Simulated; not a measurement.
# Where in k electrons pass: Ir/BeO/Ir

Electrons pass Ir/BeO/Ir along the stacking direction (PBE). Each point is one wave vector in the plane, which is kept on the way through; one spin is counted, at the Fermi level. The mesh has 18 × 18 points. The parts are Ir fcc (111), BeO zinc blende (111) and Ir fcc (111). To fit on one net, parts of the stack are strained in the plane by up to 1.3 %. Spin–orbit coupling is left out. The barrier has six atomic layers.

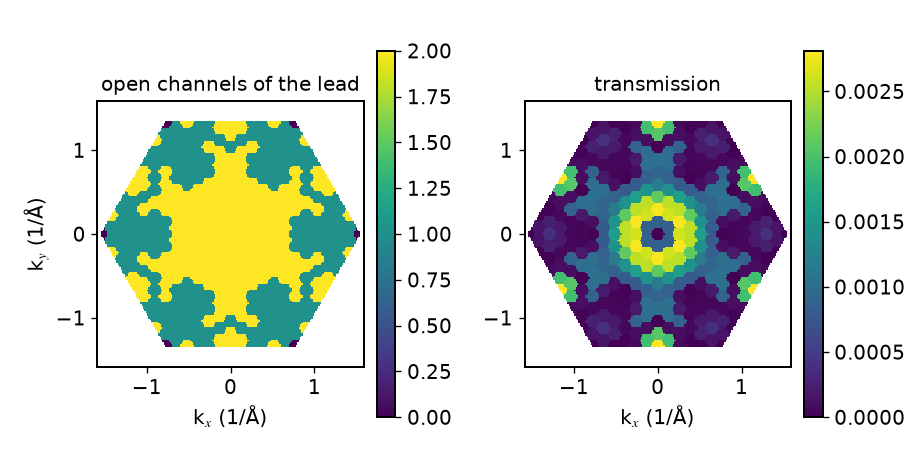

Averaged over the zone the lead offers 1.49 channels a cell and 0.00075 passes, 0.051 %. PBE makes the gap of a barrier too small, which as a rule lets too much through.

Values given without a source come from calculations.

Cost of the run (SCF, transmission and DOS, PBE, Be3Ir16O3, 22 atoms, k-mesh 12×12×1, cutoff 420 eV): 1.9 min of wall time on 4 threads of Arm Neoverse V1, shared host.
